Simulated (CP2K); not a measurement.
# GFN1-xTB run of C2H3ClSi (SMILES ClC1=C[SiH2]1)

Aim: the vertical singlet–triplet gap of C2H3ClSi at GFN1-xTB, from 2 runs. 

Program for the calculation: CP2K 2026.2.

2 further runs of the same task are left out: 2 set aside as unsound or not needed.

### 1 Starting point

C2H3ClSi: 7 atoms, total charge 0, spin state singlet. As SMILES, `ClC1=C[SiH2]1`. Geometry: relaxed at PBE0-D4/def2-TZVP.

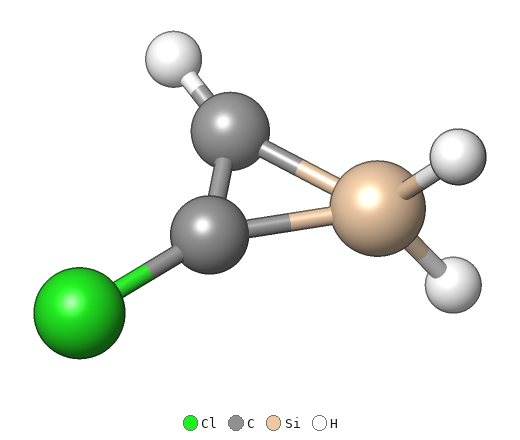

Viewed from a chosen angle; chlorine green, carbon grey, silicon light orange, hydrogen white.

### 2 A single-point energy at GFN1-xTB

qs.inp reads:

```
&GLOBAL
  PROJECT qs
  RUN_TYPE ENERGY
  PRINT_LEVEL MEDIUM
&END GLOBAL

&FORCE_EVAL
  METHOD Quickstep
  &DFT
    CHARGE 0
    MULTIPLICITY 1
    &QS
      METHOD XTB
      EPS_DEFAULT 1.0E-10
      &XTB
        GFN_TYPE 1
        CHECK_ATOMIC_CHARGES F
      &END XTB
    &END QS
    &POISSON
      PERIODIC NONE
      POISSON_SOLVER ANALYTIC
    &END POISSON
    &SCF
      SCF_GUESS ATOMIC
      EPS_SCF 1.0E-06
      MAX_SCF 80
      &DIAGONALIZATION
        ALGORITHM STANDARD
      &END DIAGONALIZATION
      &MIXING
        METHOD BROYDEN_MIXING
        ALPHA 0.4
        NBUFFER 8
      &END MIXING
    &END SCF
    &PRINT
      &MOMENTS
        PERIODIC F
        REFERENCE COM
        MAX_MOMENT 1
      &END MOMENTS
      &MO ON
        ENERGIES T
        OCCUPATION_NUMBERS T
        NDIGITS 6
        &EACH
          QS_SCF 0
        &END EACH
        ADD_LAST NUMERIC
      &END MO
      &HIRSHFELD OFF
      &END HIRSHFELD
    &END PRINT
  &END DFT
  &SUBSYS
    &CELL
      ABC [angstrom] 10.9 12.3 10.8
      PERIODIC NONE
    &END CELL
    &COORD
      Cl    -1.169200    -2.293300     0.411500
      C     -0.358000    -0.819900     0.163200
      C      0.836800    -0.330000     0.466700
      Si    -0.185900     0.871600    -0.438900
      H      1.727500    -0.673800     0.975600
      H     -0.837800     2.011300     0.248800
      H      0.047800     1.166200    -1.872600
    &END COORD
    &TOPOLOGY
      &CENTER_COORDINATES
      &END CENTER_COORDINATES
    &END TOPOLOGY
  &END SUBSYS
&END FORCE_EVAL
```

Launch:

```console
OMP_NUM_THREADS=1 cp2k.psmp -i qs.inp -o qs.out
```

Log:

```text
CP2K| version string:                                       CP2K version 2026.2
[...]
 GLOBAL| Method name                                                        CP2K
[...]
 GLOBAL| Run type                                                         ENERGY
[...]
                             - Atoms:                                          7
[...]
                             - Spherical basis functions:                     32
[...]
 Number of electrons:                                                         22
[...]
     1 NoMix/Diag. 0.40E+00    0.0     0.22893295       -11.8464736525 -1.18E+01
[...]
    40 Broy./Diag. 0.40E+00    0.0     0.00000086       -11.8568484180 -5.47E-08
  *** SCF run converged in    40 steps ***
[...]
 TB_DIPOLE| Moment [Debye]          0.34377199       1.31166756      -0.37898913
 TB_DIPOLE| Derivative [a.u.]       0.00000000       0.00000000       0.00000000
[...]
 ENERGY| Total FORCE_EVAL ( QS ) energy [hartree]            -11.856848417977382
[...]
```

Run time: 0.3 s. Hardware: 1 thread of Arm Neoverse V2, shared host.

### 3 The triplet at the same level

mol.inp reads:

```
&GLOBAL
  PROJECT mol
  RUN_TYPE ENERGY
  PRINT_LEVEL MEDIUM
&END GLOBAL

&FORCE_EVAL
  METHOD QS
  &DFT
    MULTIPLICITY 3
    SPIN_POLARIZED T
    # Quickstep
    &QS
      METHOD XTB
      EPS_DEFAULT 1.0E-10
      &XTB
        GFN_TYPE 1
        CHECK_ATOMIC_CHARGES F
      &END XTB
    &END QS
    # cluster boundary conditions
    &POISSON
      PERIODIC NONE
      POISSON_SOLVER ANALYTIC
    &END POISSON
    # SCF settings
    &SCF
      SCF_GUESS ATOMIC
      EPS_SCF 1.0E-06
      MAX_SCF 80
      &DIAGONALIZATION
        ALGORITHM STANDARD
      &END DIAGONALIZATION
      &MIXING
        METHOD BROYDEN_MIXING
        ALPHA 0.4
        NBUFFER 8
      &END MIXING
    &END SCF
    # extra output
    &PRINT
      &MOMENTS
        PERIODIC F
        REFERENCE COM
        MAX_MOMENT 1
      &END MOMENTS
      &MO ON
        ENERGIES T
        OCCUPATION_NUMBERS T
        NDIGITS 6
        &EACH
          QS_SCF 0
        &END EACH
        ADD_LAST NUMERIC
      &END MO
      &HIRSHFELD OFF
      &END HIRSHFELD
    &END PRINT
  &END DFT
  &SUBSYS
    # vacuum box
    &CELL
      ABC 10.9 12.3 10.8
      PERIODIC NONE
    &END CELL
    &COORD
      Cl    -1.169200    -2.293300     0.411500
      C     -0.358000    -0.819900     0.163200
      C      0.836800    -0.330000     0.466700
      Si    -0.185900     0.871600    -0.438900
      H      1.727500    -0.673800     0.975600
      H     -0.837800     2.011300     0.248800
      H      0.047800     1.166200    -1.872600
    &END COORD
    &TOPOLOGY
      &CENTER_COORDINATES
      &END CENTER_COORDINATES
    &END TOPOLOGY
  &END SUBSYS
&END FORCE_EVAL
```

Launch:

```console
OMP_NUM_THREADS=1 cp2k.psmp mol.inp > mol.out
```

Log:

```text
CP2K| version string:                                       CP2K version 2026.2
[...]
 GLOBAL| Method name                                                        CP2K
[...]
 GLOBAL| Run type                                                         ENERGY
[...]
                             - Atoms:                                          7
[...]
                             - Spherical basis functions:                     32
[...]
 Number of electrons:                                                         12
[...]
     1 NoMix/Diag. 0.40E+00    0.0     0.54558684       -11.7011717772 -1.17E+01
[...]
    49 Broy./Diag. 0.40E+00    0.0     0.00000085       -11.7172966393 -4.02E-07
  *** SCF run converged in    49 steps ***
[...]
 TB_DIPOLE| Moment [Debye]          0.06111481       1.28893892      -0.48791451
 TB_DIPOLE| Derivative [a.u.]       0.00000000       0.00000000       0.00000000
[...]
 ENERGY| Total FORCE_EVAL ( QS ) energy [hartree]            -11.717296639333435
[...]
```

It took 0.32 s on 1 thread of Arm Neoverse V2, shared host.

### 4 Results

Level: GFN1-xTB.

| quantity | value |
| --- | --- |
| singlet: total energy | -11.85685 Eh |
| singlet: dipole moment (from atomic charges alone) | 1.41 D |
| singlet: HOMO energy | -11.06 eV |
| singlet: dispersion energy | -6.33 kJ/mol |
| triplet: total energy | -11.71730 Eh |
| triplet: dipole moment (from atomic charges alone) | 1.38 D |
| triplet: HOMO energy (highest over α and β) | -6.74 eV |
| triplet: dispersion energy | -6.33 kJ/mol |
| vertical energy of the triplet above the singlet | 3.797 eV |

The method runs without spin polarisation, so open shells lack the exchange term that lowers high spin: such gaps come out too high and can have the wrong sign. At this shape the triplet lies 3.80 eV (88 kcal/mol) above the singlet. The dipole (singlet) comes from point charges on the atoms alone, without atomic dipoles, so it is partial. The dipole (triplet) comes from point charges on the atoms alone, without atomic dipoles, so it is partial.
